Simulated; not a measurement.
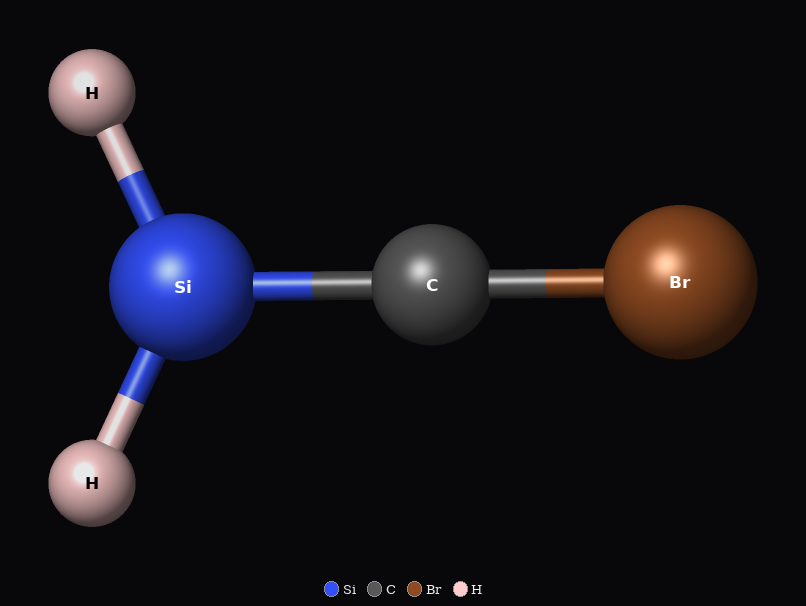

Rendered structure (ball-and-stick style).

Charge +1, singlet. The computed structure is the end point of a PBE-D4/def2-SVP optimisation. No frequency run is at hand to confirm it as a minimum.

What does the picture show?

The species is CH2BrSi(+). All atoms lie on one plane. Coordination: 1 Si trigonal planar; 1 C linear.

Cost: the run behind this (5 atoms in its input) took 9.5 s (wall time) on 2 threads of Intel Xeon Platinum 8259CL. The host was shared, and the program was a development build.
